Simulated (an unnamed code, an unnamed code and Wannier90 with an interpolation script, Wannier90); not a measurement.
## G0W0 band structure of SnS2 (1T monolayer)

Wanted: quasiparticle gap and band widths of SnS2 (1T monolayer) over the whole zone.

Program: the unnamed code. Level of theory: PBE, Wannier functions and G0W0, plane waves, PAW. Results are calculated unless marked as measured.

## (1) The starting structure

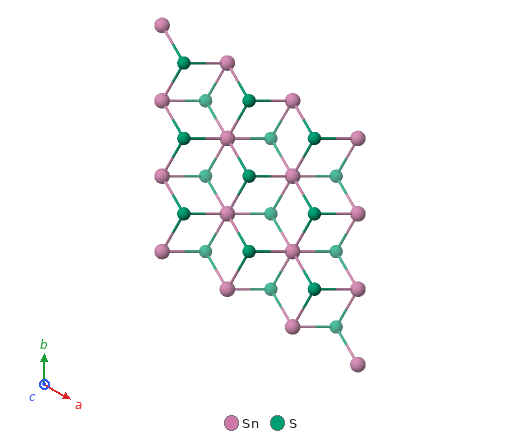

The starting structure, seen from above (tin pink, sulfur teal). 3×3×1 cells are drawn. Some periodic images of atoms are drawn too.

The cell holds 3 atoms: 1 Sn and 2 S. Cell: a = 3.705 Å, b = 3.705 Å, c = 29.100 Å, α = 90.0°, β = 90.0°, γ = 120.0°. Vacuum lies along c.

The structure was relaxed with PBE. The structure was generated from a model, not taken from a measurement. The runs that relaxed it are not among those shown. The default PAW set here is soft_2. Its files were made with PBE. The Coulomb interaction is cut off across the vacuum.

## (2) PBE bands

Levels along a band path, at the cheap level, show where the edges lie and whether the meshes to come will hold them.

This step: DFT, PBE, plane waves, PAW.

input.yaml reads:

```yaml
crystal:
  lattice:
    - [3.7045656134, 0.0, 0.0]
    - [-1.8522828067, 3.2082479312, 0.0]
    - [0.0, 0.0, 29.1]
  atoms:
    - { symbol: Sn, position: [0.0, 0.0, 0.5] }
    - { symbol: S, position: [0.3333333333, 0.6666666667, 0.5507364035] }
    - { symbol: S, position: [0.6666666667, 0.3333333333, 0.4492635965] }
  periodic: [true, true, false]
kpoints:
  mp_grid: { grid: [12, 12, 1] }
  band_path:
    path:
      - [0, 0, 0]
      - [0.5, 0, 0]
      - [0.3333333333333, 0.3333333333333, 0]
      - [0, 0, 0]
    npoints: 10
hamiltonian:
  xc: pbe
scf:
  occupations: { method: fermi_dirac, width: 0.02 }
  n_extra_bands: 169
output:
  eigenvalues: true
  forces: true
  stress: true
  fatbands: true
  write_density: true
  write_potential: true
  elf: true
  volumetric_format: npy
```

Run with:

```sh
dft run input.yaml --threads 12 --pin off --max-ram 22118MiB --backend cpu --events-out ev --progress --plain --runs-dir out
```

Numbers of over 12 decimals in the logs are rounded to 6 here.

Log:

```text
scf.n_extra_bands = 169 over 13 filled bands (N_el = 26.0): the run solves 182 bands
Engine: dft, aarch64-unknown-linux-gnu
Pseudopotentials: kind: paw
Pseudopotential: Sn, paw, valence charge 14, recommended cutoff 420 eV (normal), Sn.paw
Pseudopotential: S, paw, valence charge 6, recommended cutoff 420 eV (normal), S.paw
Functional definition: PBE
  parameter kappa = 0.804
  parameter beta = 0.066725
  exchange = pbe_x(kappa = kappa, mu = beta*pi^2/3)
  correlation = pbe_c(beta = beta)
Crystal: 3 atoms, lattice volume = 345.858 Å³
Basis set: ecut = 420 eV, 6793 PW (Γ), exchange–correlation on 50×50×400 points (8 copies of the dense FFT grid, shifted against one another)
Bands: 182, of which v1, the nominal top of the filled ones, is band 13 counted from 1 (12 counted from 0)
Symmetry: 12 space group operations
Space group: P-3m1 (ITA 164), of the structure as read, at distance tolerance 7.0e-5 Å
k-points: 19 of 144
Non-local potential: Sn, projectors of the file, l = 0: 2, l = 1: 2, l = 2: 2, l = 3: 2
Non-local potential: S, projectors of the file, l = 0: 2, l = 1: 2, l = 2: 2
PAW form: soft (Blöchl's): semilocal exchange-correlation on the pseudo side does not see the compensation charge
PAW one-centre angular grid: Sn, 590 points (default); XC on 64 Gauss nodes
PAW one-centre angular grid: S, 110 points (default); XC on 64 Gauss nodes
Initial density: superposition of atomic densities (neutral atoms: chi_scale 0, normalization atom), corrected by the library's trained network
Initial wavefunctions: pseudopotential atomic-orbital guess
Functional: x = pbe(κ = 0.804, μ = 0.219515), c = pbe(β = 0.066725)
SCF iter   1: F=—  HF=-7829.478746 eV  |F-HF|=—  |Δ(HF+E_count)|=         —  Δρ=7.41e-4  dr2=4.90e-3  ethr=1.77e-3  ⟨swp⟩=6.3  Hψ=18720  notcnv=0  defer=2708
preconditioner: auto → none  [insulator: Δε(μ)=1.566 eV  Ē_g=37.476 eV  σ=0.020 eV  W_gap=1.00  n_scr=16 (ndim 8)  ℏωp=10.2 eV  f_vac=0.768  D(μ)=0.00/eV (n_scr^D=0)  ε∞_Penn≈1.1]
SCF iter   2: F=—  HF=-7829.477401 eV  |F-HF|=—  |Δ(HF+E_count)|=   1.35e-3  Δρ=5.19e-4  dr2=2.52e-3  ethr=1.88e-5  ⟨swp⟩=2.2  Hψ=4254  notcnv=0  defer=3100
SCF iter   3: F=—  HF=-7829.477199 eV  |F-HF|=—  |Δ(HF+E_count)|=   2.02e-4  Δρ=2.19e-4  dr2=2.57e-4  ethr=9.70e-6  ⟨swp⟩=2.7  Hψ=616  notcnv=0  defer=3100
SCF iter   4: F=—  HF=-7829.477613 eV  |F-HF|=—  |Δ(HF+E_count)|=   4.14e-4  Δρ=9.07e-5  dr2=3.31e-5  ethr=9.88e-7  ⟨swp⟩=3.6  Hψ=798  notcnv=0  defer=3100
SCF iter   5: F=—  HF=-7829.477883 eV  |F-HF|=—  |Δ(HF+E_count)|=   2.70e-4  Δρ=2.10e-5  dr2=2.41e-6  ethr=1.27e-7  ⟨swp⟩=2.8  Hψ=819  notcnv=0  defer=3100
SCF iter   6: F=-7829.477903 eV  HF=-7829.477903 eV  |F-HF|=6.44e-8  |Δ(HF+E_count)|=   2.06e-5  Δρ=2.66e-6  dr2=2.51e-8  ethr=3.85e-10  ⟨swp⟩=35.7  Hψ=53394  notcnv=0
SCF 1 converged in 6 iterations: F = -7829.477903 eV  dr2 = 2.51e-8
[...]
NSCF: frozen V_eff on 31 k-points
SCF converged after 6 iterations
Free energy (F): -7829.477903 eV
Harris-Foulkes:  -7829.477903 eV  (|F-HF|=6.44e-8)
Internal energy: -7829.477903 eV  (E = F + TS)
E sigma→0 (E₀):  -7829.477903 eV
Fermi energy:    -6.038555 eV
--- Per-component energies (eV) ---
  E_band       = -458.851387
  E_kinetic    = 399.056037
  E_local      = -31890.975823  (includes V_loc(G=0)·N_el)
  E_nonlocal   = 26.835667
  E_hartree    = 15824.399525
  E_xc         = -574.006426
  E_vxc        = -267.771573  (∫ρ·V_xc dr)
  E_paw        = -5343.128168  (= ΣΔE_a)
  E_vpaw       = -374.811855  (= ΣTr[D̂ρ^β])
  E_aug_tail   = 0.000003  (compensation charges beyond the density's cutoff)
  E_ewald      = 13728.341282
  E_smearing   = -0.000000  (= −TS)
  E_closure    = 0.000000  (closes the sum)
  Σ components = -7829.477903   (vs F -7829.477903, Δ=0.00e0)
--- Forces (eV/Å), atoms counted from 1 ---
  atom   1  Sn    -0.00000000     0.00000000     0.00000000
  atom   2  S      0.00000000     0.00000000     0.00906342
  atom   3  S      0.00000000    -0.00000000    -0.00906342
  max |Σ_I F_I| component: 5.26e-31 eV/Å
--- 2D stress c σ (N/m, compression-positive) ---
       -0.061917       0.000000       0.000000
        0.000000      -0.061917       0.000000
        0.000000       0.000000       0.000000
  P = ½ c Tr σ = -0.0619 N/m
--- Band table (eV; the first three rows and the last of 19) ---
  k-point 0: bands = [... 9 lower, -7.3083, -7.3083, -6.9399, -6.9399, -4.5277, -3.0480, -1.4395 (-1.4395°), -1.4395 (-1.4395°), ... 165 higher]
  k-point 1: bands = [... 9 lower, -7.5331, -7.5236, -7.2152, -6.8650, -4.2301, -2.6588, -1.5686 (-1.5686°), -1.2725 (-1.2725°), ... 165 higher]
  k-point 2: bands = [... 9 lower, -7.9438, -7.8557, -7.4436, -6.8372, -3.9861, -2.2054, -1.2229 (-1.2229°), -0.8719 (-0.8719°), ... 165 higher]
  k-point 18: bands = [... 9 lower, -10.2503, -9.8303, -7.3902, -7.3902, -4.1698, -0.6337, -0.6337, 0.6319, ... 165 higher]
  ° read free of the cell's end (the report's vacuum.weakly_bound_levels)
```

Elapsed: 21 s, on 12 threads of Arm Neoverse V2, shared host; peak memory 3.2 GiB; 3.9 min of CPU time.

In the SCF lines HF is the Harris–Foulkes energy and dr2 the Hartree energy of the density residual, in eV; the loop may stop once dr2 is under the threshold and the program's other checks hold. Hψ counts applications of the Hamiltonian.

This step gave:

- filled bands: 13
- gap: 1.576 eV
- valence top at: k = (0.150, 0.000, 0.000)
- conduction bottom at: M
- least direct gap: 1.808 eV

The gap is indirect, with the least direct gap 0.23 eV higher.

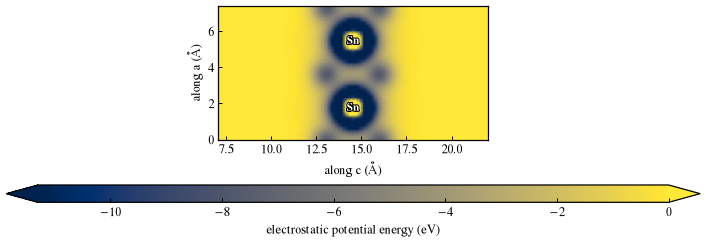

Electrostatic potential energy in the ca plane at fractional y = 0.000, with atoms of Sn within 0.2 Å of it. With pseudopotentials it is smooth inside the atoms' cores, unlike the true potential. The map starts off the cell's origin, so that atoms lie inside it. The far vacuum is left out of the map.

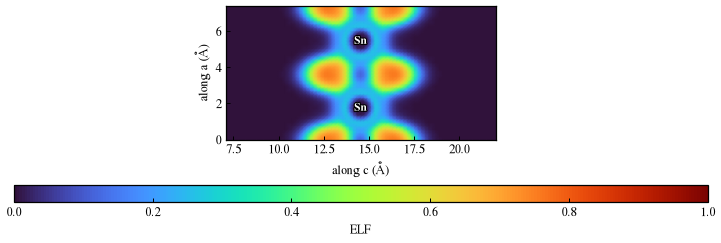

ELF in the ca plane at fractional y = 0.000, with atoms of Sn within 0.2 Å of it. It is the smooth field of the valence electrons, not physical close to the nuclei. The map starts off the cell's origin, so that atoms lie inside it. The far vacuum is left out of the map.

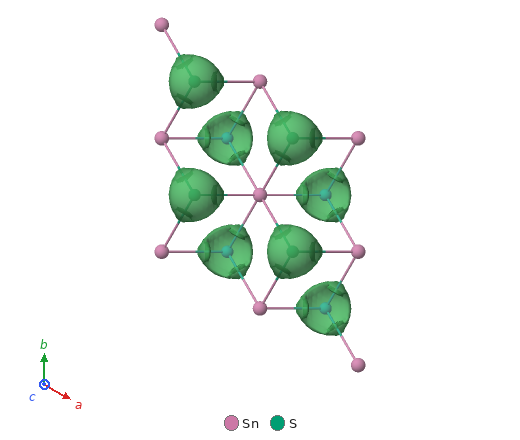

Surface of ELF = 0.85. 2×2×1 cells are drawn.

## (3) Overlaps and projections on 24×24×1

This step: overlaps and projections of PBE states for Wannier90, plane waves, PAW.

input.yaml, the sections that differ from step 2:

```yaml
kpoints:
  mp_grid: { grid: [12, 12, 1] }
scf:
  occupations: { method: fixed }
  n_extra_bands: 169
output:
  wannier:
    kmesh: [24, 24, 1]
    projections: [{ species: S, l: p, shell: 3 }, { species: Sn, l: p, shell: 5 }]
    minimise: false
    seedname: w
    disentanglement: { window: [-11.13, 1.63], frozen_window: [-11.13, -2.26] }
# crystal, hamiltonian: as in step 2
```

Log:

```text
[...]
Crystal: 3 atoms, lattice volume = 345.858 Å³
Basis set: ecut = 420 eV, 6793 PW (Γ)
Bands: 182, of which v1, the nominal top of the filled ones, is band 13 counted from 1 (12 counted from 0)
Symmetry: 12 space group operations
[...]
k-points: 19 of 144
[...]
k-point 1: bands = [... 9 lower, -7.5330, -7.5236, -7.2152, -6.8649, -4.2300, -2.6588, -1.5684 (-1.5684°), -1.2725 (-1.2725°), ... 165 higher]
  k-point 2: bands = [... 9 lower, -7.9438, -7.8557, -7.4435, -6.8372, -3.9861, -2.2053, -1.2226 (-1.2226°), -0.8719 (-0.8719°), ... 165 higher]
  k-point 18: bands = [... 9 lower, -10.2502, -9.8302, -7.3902, -7.3902, -4.1698, -0.6336, -0.6336, 0.6319, ... 165 higher]
  ° read free of the cell's end (the report's vacuum.weakly_bound_levels)
[key lines of the parts left out:]
SCF converged after 6 iterations
Free energy (F): -7829.477931 eV
Fermi energy:    -6.837166 eV
```

Run time: 98 s. Hardware: 12 threads; peak memory 12 GiB.

(Continued in part 2 of 3.)

[Paths, hosts, dates, memory and timing lines, banners, echoed tables and standing remarks are left out of the program output.]

[Logs are printed without paths, hosts, clocks, repeated set-up lines and the standing remarks that a program may print on its own settings, such as how far it seeks lower states.]

[Runs of the session that timed out or met a known fault of the program may be left out.]

[Hosts, paths, dates, database ids (printed as entryN), source tags and the programs' standing remarks are cut or masked in the printed files.]
